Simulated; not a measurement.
# States layer by layer in MoSi₂P₄ bilayer

The density of states of MoSi₂P₄ bilayer, projected onto the atoms of each layer (PBE-D3(BJ), 18 × 18 k-points in the plane). Symbols along the top name the layers, the dashed line is the valence edge. The brightest or darkest 1 % of values share one colour.

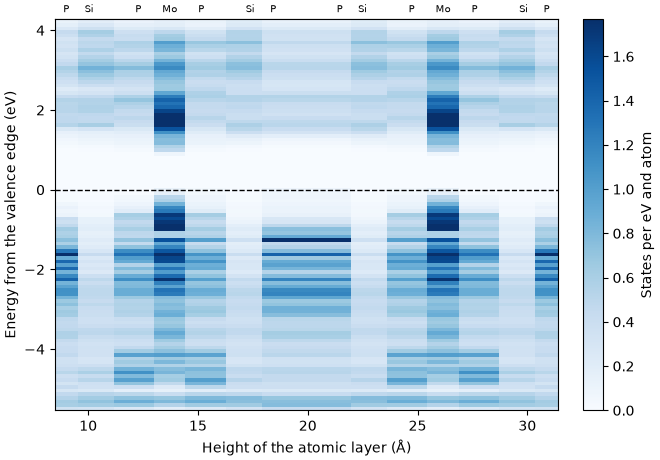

On this mesh of k-points the gap is 0.85 eV, and no layer has states in it. In the top 1 eV of the valence band the Mo layers at 13.7 and 26.2 Å have the most states per atom (1.16 per eV), in the lowest 1 eV of the conduction band the Mo layers at 13.7 and 26.2 Å (1.25). Only some of the empty bands were computed, so the map stops below the last of them and may lack states near its top. The sheet is a model: the run doesn't tell whether it can be made.

Run time: 70 s on 4 threads of Intel Xeon Platinum 8375C at 2.90GHz (Ice Lake), shared host (SCF, bands and DOS, PBE-D3(BJ), Si2MoP4, 14 atoms, k-mesh 18×18×1, cutoff 420 eV).
